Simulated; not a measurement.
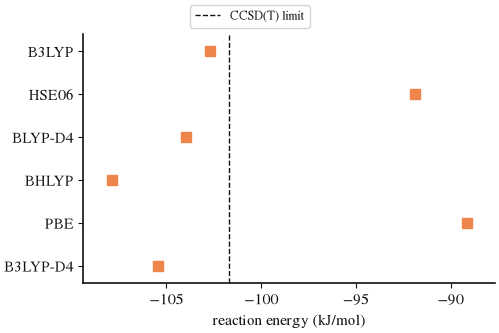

Electronic reaction energy of CH₆F₂Si₂ (F[SiH2]C[SiH2]F) + CH₄OSe (OC[SeH]) → CH₅FOSeSi (F[SiH2]OC[SeH]) + CH₅FSi (C[SiH2]F) (SMILES in brackets) at several levels (functionals in def2-TZVPP unless a basis is named), isolated molecules at PBE0-D4 triple-zeta geometries, minima by their frequencies, no zero-point or thermal terms. The line is frozen-core CCSD(T) at the basis limit (MP2 extrapolated from triple and quadruple zeta, plus CCSD(T) less MP2 in a smaller set). No dispersion term is added to B3LYP, HSE06, BHLYP and PBE.

Question: What range do the values span, the line included?

Answer: From −107.9 kJ/mol (BHLYP) to −89.1 kJ/mol (PBE).

Question: What do zero-point energy and temperature add?

Answer: Zero-point change 0.5 kJ/mol; at 298.15 K and 1 bar the CCSD(T) limit plus thermal terms gives an enthalpy of reaction of −102.0 and a free energy of −100.6 kJ/mol (harmonic PBE0-D4 modes, ideal gas).

Caveats: no scalar relativity up to krypton; outer-core shells are correlated without core-valence functions, which makes the correlated values less sure; one conformer of each flexible molecule.
